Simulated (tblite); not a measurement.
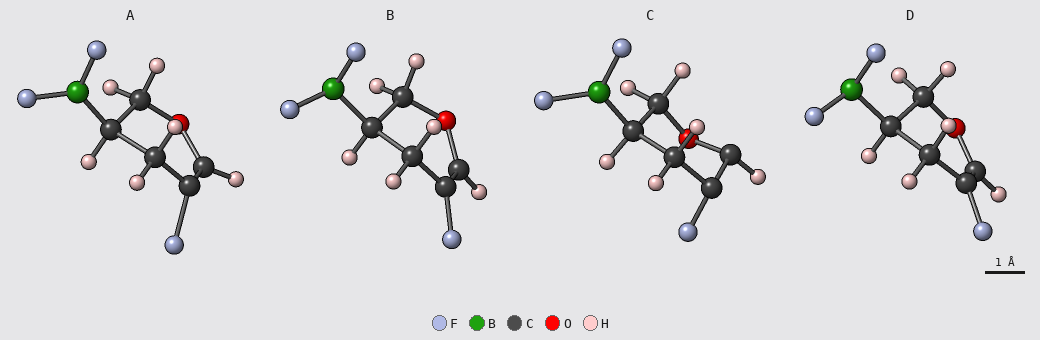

4 geometries from one relaxation of C5H6BF3O (charge −1, multiplicity 2), in shuffled order. A ball-and-stick model, seen from a free direction.

All numbers below come from tblite, GFN2-xTB geometry optimisation, gas phase. 

Question: Put them in the order of the run, from the start to the converged end.

Answer: C, A, B, D. They are steps 0, 11, 31, 95, at +196.1 kJ/mol, +50.7 kJ/mol, +8.44 kJ/mol relative to the last. An F atom moves most after the best rigid fit: 1.23 Å. By element the largest moves are F 1.23 Å, H 0.72 Å, C 0.63 Å, O 0.33 Å, B 0.28 Å. Some distances before and after: C–C 1.531 → 1.350 Å, B–F 1.461 → 1.417 Å, C–C 1.522 → 1.481 Å, C–H 1.105 → 1.077 Å. Bond angles that change, for instance: C–C–H 109.9° → 124.2°, C–C–C 109.9° → 123.9°, O–C–C 110.2° → 123.2°. The energy falls by 196.1 kJ/mol in 95 geometry steps.

Cost: the GFN2-xTB geometry optimisation behind this (16 atoms in its input) took 0.73 s on one thread of Arm Neoverse V1, with a peak memory of 0.17 GiB. The host was shared with other jobs, which can slow a run.
